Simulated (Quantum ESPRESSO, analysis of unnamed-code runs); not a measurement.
## AlAs (F-43m):C_As (−1), modes by finite differences (Quantum ESPRESSO)

Aim: the highest vibrational modes at C_As in AlAs (F-43m), charge −1, from forces under small displacements. Model: a cell of 64 host atoms with 1 As taken out and 1 C put in.

Calculated with Quantum ESPRESSO 7.5; Quantum ESPRESSO plane-wave DFT, LDA, GBRV 1.5 LDA potentials; relaxation and finite-displacement force constants of a defect supercell.

## 1. The structure

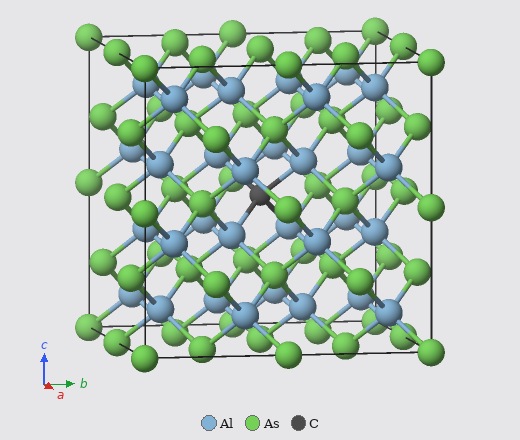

The starting structure, seen slightly off an axis (aluminium light blue, arsenic green, carbon dark grey). Bonds to atoms that aren't drawn are left out. Some periodic images of atoms are drawn too.

The cell holds 64 atoms: 32 Al, 31 As and 1 C. Cell: a = 11.273 Å, b = 11.273 Å, c = 11.273 Å, α = 90.0°, β = 90.0°, γ = 90.0°. It derives from AlAs. Nearest the centre at fractional (0.375, 0.375, 0.375): C8 at 0.02 Å, Al34 at 2.42 Å, Al19 at 2.44 Å, Al57 at 2.45 Å, Al12 at 2.45 Å, As53 at 3.95 Å, As7 at 3.98 Å, As21 at 3.98 Å. The cell carries charge −1.

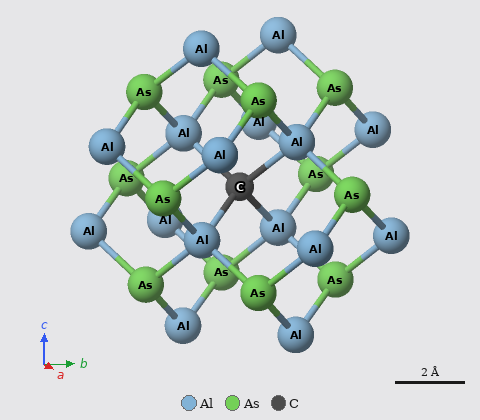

The atoms within 5 Å of the centre.

The host's cell was relaxed beforehand at this level; the supercell's shortest repeat is 11.3 Å, and it is sampled at the zone centre.

## 2. Relaxation

Harmonic modes want a structure without forces; the start is slightly displaced and has no symmetry.

Input file pw.in:

```
&CONTROL
  calculation = 'relax'
  prefix = 'pwscf'
  outdir = './tmp'
  pseudo_dir = './pseudo'
  tprnfor = .true.
  disk_io = 'low'
  nstep = 90
  forc_conv_thr = 0.00047
  etot_conv_thr = 0.0001
/
&SYSTEM
  ibrav = 0
  A = 11.27324103
  nat = 64
  ntyp = 3
  ecutwfc = 45
  ecutrho = 360
  nbnd = 136
  occupations = 'smearing'
  smearing = 'fd'
  degauss = 0.00073499
  tot_charge = -1
  nosym = .true.
/
&ELECTRONS
  conv_thr = 6d-08
  electron_maxstep = 100
  mixing_beta = 0.5
/
&IONS
  ion_dynamics = 'bfgs'
/
ATOMIC_SPECIES
Al    26.9815 al_lda_v1.uspp.F.UPF
As    74.9216 as_lda_v1.uspp.F.UPF
C     12.0110 c_lda_v1.2.uspp.F.UPF
CELL_PARAMETERS alat
   0.9999999996    0.0000000000    0.0000000000
   0.0000000000    0.0000000000   -0.9999999996
   0.0000000000    0.9999999996    0.0000000000
ATOMIC_POSITIONS alat
Al     0.0000016368    0.0003975062   -0.0003647636
Al    -0.0011850077    0.2493950220   -0.2513194695
Al     0.2500800260    0.2517832696   -0.0006549224
Al     0.2491744056    0.0006517762   -0.2495251316
As     0.1251402625    0.3737619335   -0.1250389220
As     0.1259251596    0.1232114089   -0.3756088963
As     0.3724702623    0.1232841610   -0.1274505841
C      0.3746871912    0.3733135552   -0.3746390597
Al     0.0002085706    0.4997512724   -0.0033487615
Al    -0.0007167764    0.7499354651   -0.2498492327
Al     0.2479640249    0.7493643086   -0.0013020023
Al     0.2489237736    0.5014116151   -0.2510744930
As     0.1249567271    0.8761767551   -0.1257765296
As     0.1248513711    0.6251469816   -0.3749151328
As     0.3733699595    0.6251013108   -0.1231919705
As     0.3729413931    0.8761434809   -0.3748411892
Al    -0.0008535306    0.0026617233   -0.4989857488
Al    -0.0015957552    0.2500991500   -0.7492326655
Al     0.2497488093    0.2509086697   -0.5000885067
Al     0.2508878292    0.0019140759   -0.7508990254
As     0.1252702930    0.3743835300   -0.6248306584
As     0.1234203373    0.1242291902   -0.8752610550
As     0.3761958811    0.1265238146   -0.6267610653
As     0.3739426610    0.3758607595   -0.8776510826
Al    -0.0006162867    0.4998705513   -0.4983274351
Al     0.0009173102    0.7495646146   -0.7504904211
Al     0.2496670938    0.7520271843   -0.5005695232
Al     0.2495959275    0.5004691493   -0.7501606950
As     0.1247374966    0.8735176391   -0.6250153300
As     0.1244097776    0.6265516313   -0.8741310102
As     0.3749678747    0.6258893372   -0.6254522249
As     0.3763999429    0.8749928151   -0.8742237601
Al     0.4982823572    0.0004612871   -0.0022462983
Al     0.4972918226    0.2495948677   -0.2511974296
Al     0.7502182858    0.2529868383   -0.0011066780
Al     0.7491697900    0.0002733073   -0.2493440040
As     0.6247652766    0.3747259921   -0.1240653136
As     0.6256917808    0.1236246069   -0.3751053573
As     0.8750469518    0.1235969190   -0.1246542621
As     0.8738584160    0.3762934168   -0.3747435351
Al     0.5001188296    0.4992135866   -0.0001578204
Al     0.4973418295    0.7484945664   -0.2495172109
Al     0.7471677613    0.7511264839   -0.0023233289
Al     0.7510069042    0.4988749945   -0.2489634864
As     0.6251742414    0.8729551109   -0.1233379020
As     0.6269183130    0.6249124408   -0.3753644686
As     0.8747872831    0.6237024772   -0.1235382374
As     0.8742776360    0.8749318865   -0.3760555478
Al     0.4991669566   -0.0017001213   -0.4983273628
Al     0.4997949733    0.2512852402   -0.7499822702
Al     0.7490760371    0.2495653175   -0.5007454346
Al     0.7500105899   -0.0004993242   -0.7503990709
As     0.6231656896    0.3739264231   -0.6227991364
As     0.6241068672    0.1235974391   -0.8745511584
As     0.8768724942    0.1230652977   -0.6252774557
As     0.8741590003    0.3726568146   -0.8740221175
Al     0.4999688057    0.5000950592   -0.5010010138
Al     0.5006051286    0.7492824190   -0.7501901445
Al     0.7485253650    0.7483818722   -0.4982229618
Al     0.7493252540    0.5003881052   -0.7500449607
As     0.6244130188    0.8743241146   -0.6241616216
As     0.6245983394    0.6247984912   -0.8749704320
As     0.8765654434    0.6259054771   -0.6244909177
As     0.8742501203    0.8731611735   -0.8737365698
K_POINTS gamma
```

Command:

```console
OMP_NUM_THREADS=1 mpirun -n 4 pw.x -in pw.in > pw.out
```

The program printed:

```text
[shortened: banners, details of potentials and solvers, and blank lines are left out]
     gamma-point specific algorithms are used
     bravais-lattice index     =            0
     lattice parameter (alat)  =      21.3033  a.u.
     unit-cell volume          =    9668.1411 (a.u.)^3
     number of atoms/cell      =           64
     number of atomic types    =            3
     number of electrons       =       256.00
     number of Kohn-Sham states=          136
     kinetic-energy cutoff     =      45.0000  Ry
     charge density cutoff     =     360.0000  Ry
     scf convergence threshold =      6.0E-08
     mixing beta               =       0.5000
     number of iterations used =            8  plain     mixing
     energy convergence thresh.=      1.0E-04
     force convergence thresh. =      4.7E-04
     Exchange-correlation= SLA  PZ   NOGX NOGC
                           (   1   1   0   0   0   0   0)
     nstep                     =           90
     crystal axes: (cart. coord. in units of alat)
               a(1) = (   1.000000   0.000000   0.000000 )
               a(2) = (   0.000000   0.000000  -1.000000 )
               a(3) = (   0.000000   1.000000   0.000000 )
     PseudoPot. # 1 for Al read from file:
     al_lda_v1.uspp.F.UPF
     Pseudo is Ultrasoft + core correction, Zval =  3.0
[...]
PseudoPot. # 2 for As read from file:
     as_lda_v1.uspp.F.UPF
     Pseudo is Ultrasoft + core correction, Zval =  5.0
[...]
PseudoPot. # 3 for C  read from file:
     c_lda_v1.2.uspp.F.UPF
     Pseudo is Ultrasoft + core correction, Zval =  4.0
     atomic species   valence    mass     pseudopotential
     Al                3.00    26.98150     Al( 1.00)
     As                5.00    74.92160     As( 1.00)
     C                 4.00    12.01100     C ( 1.00)
     No symmetry found
     site n.     atom                  positions (alat units)
         1        Al     tau(   1) = (   0.0000016   0.0003975  -0.0003648  )
         2        Al     tau(   2) = (  -0.0011850   0.2493950  -0.2513195  )
         3        Al     tau(   3) = (   0.2500800   0.2517833  -0.0006549  )
         4        Al     tau(   4) = (   0.2491744   0.0006518  -0.2495251  )
[...]
number of k points=     1  Fermi-Dirac smearing, width (Ry)=  0.0007
                       cart. coord. in units 2pi/alat
        k(    1) = (   0.0000000   0.0000000   0.0000000), wk =   2.0000000
     Dense  grid:   557639 G-vectors     FFT dimensions: ( 135, 135, 135)
     Smooth grid:   197256 G-vectors     FFT dimensions: (  96,  96,  96)
     starting charge     254.9234, renormalised to     256.0000
     Self-consistent Calculation
     iteration #  1     ecut=    45.00 Ry     beta= 0.50
     total energy              =   -1458.51471799 Ry
     estimated scf accuracy    <       3.09688230 Ry
     iteration #  2     ecut=    45.00 Ry     beta= 0.50
     total energy              =   -1457.57284971 Ry
     estimated scf accuracy    <       9.57791319 Ry
     iteration #  3     ecut=    45.00 Ry     beta= 0.50
     total energy              =   -1459.20631304 Ry
     estimated scf accuracy    <       1.34129518 Ry
[...]
estimated scf accuracy    <       0.00034385 Ry
[... 124 further cycles ...]
     iteration #  6     ecut=    45.00 Ry     beta= 0.50
     total energy              =   -1459.47870456 Ry
     estimated scf accuracy    <          7.8E-09 Ry
     iteration #  7     ecut=    45.00 Ry     beta= 0.50
     total energy              =   -1459.47870456 Ry
     estimated scf accuracy    <          4.2E-09 Ry
     iteration #  8     ecut=    45.00 Ry     beta= 0.50
     End of self-consistent calculation
          k = 0.0000 0.0000 0.0000 ( 24659 PWs)   bands (ev):
    -7.2459  -6.4739  -6.4627  -6.4625  -6.4623  -6.4428  -6.4427  -5.9201
    -5.9198  -5.9194  -5.9052  -5.9044  -5.9043  -5.9042  -5.8824  -5.8822
    -5.8667  -5.8665  -5.8663  -5.7575  -5.7572  -5.7567  -5.6860  -5.2856
    -5.2695  -5.2694  -5.1911  -5.1911  -5.1908  -5.1632  -5.1631  -5.0524
[...]
the Fermi energy is     5.0417 ev
!    total energy              =   -1459.47870456 Ry
     estimated scf accuracy    <          5.0E-10 Ry
     smearing contrib. (-TS)   =      -0.00000000 Ry
     internal energy E=F+TS    =   -1459.47870456 Ry
     The total energy is F=E-TS. E is the sum of the following terms:
     one-electron contribution =     125.33298222 Ry
     hartree contribution      =      55.56964742 Ry
     xc contribution           =   -1105.18353720 Ry
     ewald contribution        =    -535.19779699 Ry
     convergence has been achieved in   8 iterations
     Forces acting on atoms (cartesian axes, Ry/au):
     atom    1 type  1   force =     0.00057394    0.00047162   -0.00058399
     atom    2 type  1   force =    -0.00012304    0.00018588    0.00016693
     atom    3 type  1   force =     0.00003929    0.00012499    0.00029846
     atom    4 type  1   force =     0.00019751   -0.00015180    0.00003169
[...]
Total force =     0.002360     Total SCF correction =     0.000043
     Energy error            =      4.4E-05 Ry
     Gradient error          =      5.8E-04 Ry/Bohr
     number of scf cycles    =  15
     number of bfgs steps    =  14
     energy             old  =   -1459.4786606134 Ry
     energy             new  =   -1459.4787045581 Ry
     CASE: energy            _new < energy            _old
     new trust radius        =       0.0027767230 bohr
     new conv_thr            =       0.0000000006 Ry
ATOMIC_POSITIONS (alat)
Al              -0.0004276821        0.0000767483        0.0000230101
Al               0.0016877437        0.2497905389       -0.2505210388
Al               0.2496217158        0.2501983854       -0.0025740526
Al               0.2494550434        0.0021335291       -0.2503268047
[...]
Self-consistent Calculation
     iteration #  1     ecut=    45.00 Ry     beta= 0.50
     total energy              =   -1459.47871418 Ry
     estimated scf accuracy    <       0.00000277 Ry
     iteration #  2     ecut=    45.00 Ry     beta= 0.50
     total energy              =   -1459.47871436 Ry
     estimated scf accuracy    <       0.00000227 Ry
     iteration #  3     ecut=    45.00 Ry     beta= 0.50
     total energy              =   -1459.47871486 Ry
     estimated scf accuracy    <       0.00000024 Ry
[...]
estimated scf accuracy    <       0.00000005 Ry
     iteration #  5     ecut=    45.00 Ry     beta= 0.50
     total energy              =   -1459.47871482 Ry
     estimated scf accuracy    <          3.5E-09 Ry
     iteration #  6     ecut=    45.00 Ry     beta= 0.50
     total energy              =   -1459.47871482 Ry
     estimated scf accuracy    <          1.9E-09 Ry
     iteration #  7     ecut=    45.00 Ry     beta= 0.50
     End of self-consistent calculation
          k = 0.0000 0.0000 0.0000 ( 24659 PWs)   bands (ev):
    -7.2458  -6.4720  -6.4626  -6.4625  -6.4623  -6.4437  -6.4436  -5.9204
    -5.9200  -5.9199  -5.9042  -5.9041  -5.9038  -5.9024  -5.8839  -5.8837
    -5.8670  -5.8667  -5.8666  -5.7572  -5.7568  -5.7564  -5.6868  -5.2850
    -5.2699  -5.2698  -5.1909  -5.1908  -5.1906  -5.1633  -5.1632  -5.0523
[...]
the Fermi energy is     5.0415 ev
!    total energy              =   -1459.47871482 Ry
     estimated scf accuracy    <          3.9E-10 Ry
     smearing contrib. (-TS)   =      -0.00000000 Ry
     internal energy E=F+TS    =   -1459.47871482 Ry
     The total energy is F=E-TS. E is the sum of the following terms:
     one-electron contribution =     125.32198502 Ry
     hartree contribution      =      55.57520898 Ry
     xc contribution           =   -1105.18378801 Ry
     ewald contribution        =    -535.19212081 Ry
     convergence has been achieved in   7 iterations
     Forces acting on atoms (cartesian axes, Ry/au):
     atom    1 type  1   force =     0.00037420    0.00023366   -0.00034590
     atom    2 type  1   force =    -0.00005527    0.00014197    0.00014769
     atom    3 type  1   force =     0.00001732    0.00003845    0.00027595
     atom    4 type  1   force =     0.00018422   -0.00014427    0.00001679
[...]
Total force =     0.001915     Total SCF correction =     0.000039
     Energy error            =      1.0E-05 Ry
     Gradient error          =      4.1E-04 Ry/Bohr
     bfgs converged in  16 scf cycles and  15 bfgs steps
     (criteria: energy <  1.0E-04 Ry, force <  4.7E-04 Ry/Bohr)
     End of BFGS Geometry Optimization
     Final energy             =   -1459.4787148244 Ry
Begin final coordinates
ATOMIC_POSITIONS (alat)
Al              -0.0004276821        0.0000767483        0.0000230101
Al               0.0016877437        0.2497905389       -0.2505210388
Al               0.2496217158        0.2501983854       -0.0025740526
Al               0.2494550434        0.0021335291       -0.2503268047
[...]
End final coordinates
   JOB DONE.
```

It took 14 min on 4 MPI ranks of Arm Neoverse V1, shared host; peak memory 3.1 GiB.

Relaxation path:

| step | energy less that of the first step (eV) |
| --- | --- |
| 0 | 0.0000 |
| 1 | -0.8420 |
| 2 | -1.6117 |
| 3 | -2.4939 |
| 4 | -3.1161 |
| 5 | -3.1923 |
| 6 | -3.2909 |
| 7 | -3.3833 |
| 8 | -3.4143 |
| 9 | -3.4210 |
| 10 | -3.4271 |
| 11 | -3.4304 |
| 12 | -3.4311 |
| 13 | -3.4317 |
| 14 | -3.4323 |
| 15 | -3.4324 |

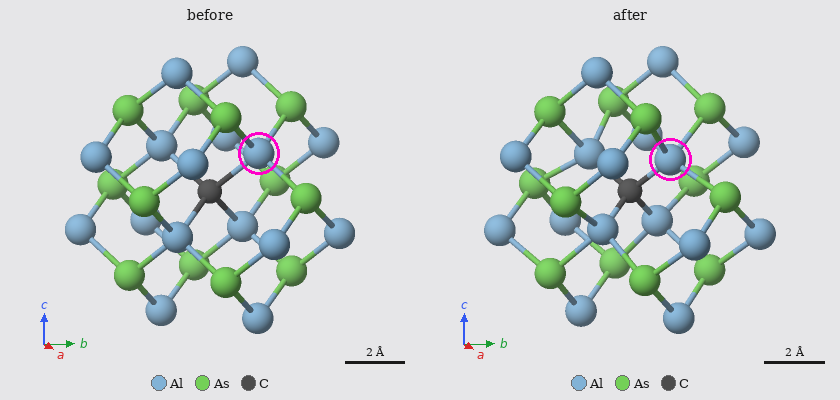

Before and after: the atoms that start within 5 Å of the centre. Al57, which moves most, is ringed if it is among them.

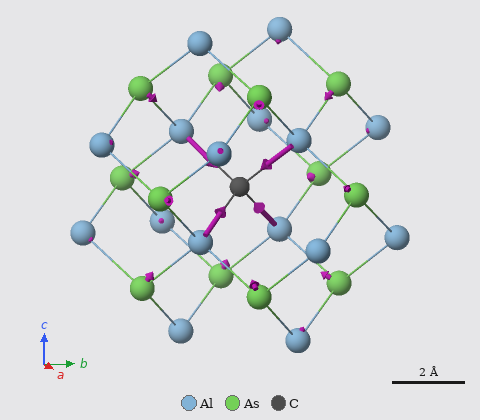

Displacements in the relaxation near the centre, exaggerated; the longest in the cell stands for 0.44 Å.

The atoms that moved most (Å):

| atom | dx | dy | dz | length |
| --- | --- | --- | --- | --- |
| Al57 | -0.252 | -0.250 | 0.259 | 0.439 |
| Al12 | 0.255 | -0.266 | -0.239 | 0.439 |
| Al19 | 0.249 | 0.238 | 0.247 | 0.424 |
| Al34 | -0.224 | 0.252 | -0.237 | 0.412 |
| As46 | -0.098 | -0.074 | -0.016 | 0.124 |
| As38 | -0.084 | 0.085 | 0.023 | 0.122 |
| As15 | -0.011 | -0.075 | -0.091 | 0.118 |
| As37 | -0.075 | -0.022 | -0.082 | 0.114 |

First to last step the energy falls by 3.432 eV; the largest move, 0.44 Å, is that of Al57 and 1 other atom alike.

## 3. Displaced atoms

Forces at +u and −u give one row of force constants by a central difference; the threshold is tighter, since small differences of forces are read.

5 atoms, the light atom and those nearest to it (C8, Al12, Al19, Al34 and Al57) are moved by ±0.015 Å along x, y and z, one at a time: 30 runs. The first:

Input file pw.in:

```
&CONTROL
  calculation = 'scf'
  prefix = 'pwscf'
  outdir = './tmp'
  pseudo_dir = './pseudo'
  tprnfor = .true.
  disk_io = 'low'
/
&SYSTEM
  ibrav = 0
  A = 11.27324103
  nat = 64
  ntyp = 3
  ecutwfc = 45
  ecutrho = 360
  nbnd = 136
  occupations = 'smearing'
  smearing = 'fd'
  degauss = 0.00073499
  tot_charge = -1
  nosym = .true.
/
&ELECTRONS
  conv_thr = 1d-09
  electron_maxstep = 100
  mixing_beta = 0.5
  startingpot = 'file'
  startingwfc = 'file'
/
ATOMIC_SPECIES
Al    26.9815 al_lda_v1.uspp.F.UPF
As    74.9216 as_lda_v1.uspp.F.UPF
C     12.0110 c_lda_v1.2.uspp.F.UPF
CELL_PARAMETERS alat
   0.9999999996    0.0000000000    0.0000000000
   0.0000000000    0.0000000000   -0.9999999996
   0.0000000000    0.9999999996    0.0000000000
ATOMIC_POSITIONS alat
Al    -0.0004276821    0.0000767483    0.0000230101
Al     0.0016877437    0.2497905389   -0.2505210388
[... 5 atom lines left out ...]
C      0.3759275446    0.3750410772   -0.3751912965
[... 3 atom lines left out ...]
Al     0.2715668714    0.4778541031   -0.2722324647
[... 6 atom lines left out ...]
Al     0.2717999569    0.2720445060   -0.4782040700
[... 14 atom lines left out ...]
Al     0.4774360261    0.2719299235   -0.2722467930
[... 11 atom lines left out ...]
As     0.6182326796    0.6183845857   -0.3767792670
[... 10 atom lines left out ...]
Al     0.4776102037    0.4779078147   -0.4780325770
[... 6 atom lines left out ...]
As     0.8743798763    0.8747143446   -0.8750404943
K_POINTS gamma
```

The program printed:

```text
[shortened: banners, details of potentials and solvers, and blank lines are left out]
[banner, memory and clock lines left out]
     gamma-point specific algorithms are used
     bravais-lattice index     =            0
     lattice parameter (alat)  =      21.3033  a.u.
     unit-cell volume          =    9668.1411 (a.u.)^3
     number of atoms/cell      =           64
     number of atomic types    =            3
     number of electrons       =       256.00
     number of Kohn-Sham states=          136
     kinetic-energy cutoff     =      45.0000  Ry
     charge density cutoff     =     360.0000  Ry
     scf convergence threshold =      1.0E-09
     mixing beta               =       0.5000
     number of iterations used =            8  plain     mixing
     Exchange-correlation= SLA  PZ   NOGX NOGC
                           (   1   1   0   0   0   0   0)
     crystal axes: (cart. coord. in units of alat)
               a(1) = (   1.000000   0.000000   0.000000 )
[...]
The initial density is read from file :
     ./tmp/pwscf.save/charge-density
     Self-consistent Calculation
     iteration #  1     ecut=    45.00 Ry     beta= 0.50
     total energy              =   -1459.47610616 Ry
     estimated scf accuracy    <       0.00863850 Ry
     iteration #  2     ecut=    45.00 Ry     beta= 0.50
[...]
total energy              =   -1459.47859925 Ry
     estimated scf accuracy    <          5.2E-09 Ry
     iteration # 11     ecut=    45.00 Ry     beta= 0.50
[...]
k = 0.0000 0.0000 0.0000 ( 24659 PWs)   bands (ev):
    -7.2458  -6.4720  -6.4627  -6.4625  -6.4622  -6.4437  -6.4436  -5.9205
[...]
the Fermi energy is     5.0416 ev
!    total energy              =   -1459.47859925 Ry
     estimated scf accuracy    <          9.0E-10 Ry
[...]
convergence has been achieved in  11 iterations
     Forces acting on atoms (cartesian axes, Ry/au):
     atom    1 type  1   force =     0.00033957    0.00024453   -0.00035691
[...]
Total force =     0.009706     Total SCF correction =     0.000055
```

Wall time 58 s (4 MPI ranks); peak memory 2.7 GiB.

Force on C8 when it is itself moved (eV/Å):

| move | Fx | Fy | Fz |
| --- | --- | --- | --- |
| −x | 0.2128 | -0.0104 | 0.0059 |
| +x | -0.2111 | -0.0110 | 0.0068 |
| −y | 0.0012 | 0.2013 | 0.0064 |
| +y | 0.0006 | -0.2226 | 0.0064 |
| −z | 0.0005 | -0.0106 | 0.2184 |
| +z | 0.0014 | -0.0107 | -0.2056 |

The 30 runs took 30 min together.

## 4. The modes

The force constants among the moved atoms are symmetrised, corrected on the diagonal by the sum over all atoms, weighted by the masses and diagonalised.

Frequencies (cm⁻¹): 219, 219, 219, 267, 267, 267, 303, 303, 309, 309, 309, 404, 613, 614, 614.

The highest, neighbours within 1.3 cm⁻¹ together:

| mode (cm⁻¹) | modes | mostly on | share |
| --- | --- | --- | --- |
| 613 | 3 | C8 | 0.83 |
| 404 | 1 | 4 Al atoms | 1.00 |
| 309 | 3 | 4 Al atoms | 0.98 |
| 303 | 2 | 4 Al atoms | 1.00 |
| 267 | 3 | 4 Al atoms | 1.00 |

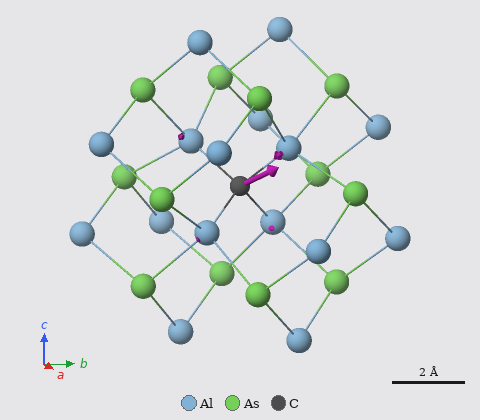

Displacements in the mode at 613 cm⁻¹; arrows are exaggerated.

With one mass changed (modes that lie mostly on that atom and can be followed):

| atom | new mass (u) | mode (cm⁻¹) | with the new mass (cm⁻¹) | old over new |
| --- | --- | --- | --- | --- |
| C8 | 13.003 | 614 | 595 | 1.033 |
| C8 | 13.003 | 614 | 594 | 1.033 |
| C8 | 13.003 | 613 | 593 | 1.033 |

## 5. Summary of results

```yaml
atoms_displaced: 5
highest_modes: 613 (3 modes), 404, 309 (3 modes), 303 (2 modes) cm⁻¹
highest_mode_lies_on: C8, share 0.83
```

**Reading.** The highest mode lies at 613 cm⁻¹, with a share of 0.83 on C8. In the relaxed cell the nearest neighbours of C8 are Al57 at 2.01 Å, Al12 at 2.01 Å and Al19 at 2.01 Å. A mass of 13.00 u on C8 moves the 614 cm⁻¹ mode to 595 cm⁻¹, a ratio of 1.033 against 1.040 for the atom alone on a fixed wall. The host's spectrum isn't part of this session; modes inside it are discrete here only because the other atoms are held. The runs told in this session's steps took 44 min of wall time together, on 4 MPI ranks. Limits: harmonic modes at zero temperature, one cell at the zone centre, and LDA's own bond lengths, which move frequencies by a few per cent; hydrogen in a bridge or a short hydrogen bond is strongly anharmonic, and modes on the outer displaced atoms depend on the cut.

[Logs are printed without paths, hosts, clocks, repeated set-up lines and the standing remarks that a program may print on its own settings, such as how far it seeks lower states.]

[Hosts, paths, dates, database ids (printed as entryN), source tags and the programs' standing remarks are cut or masked in the printed files.]
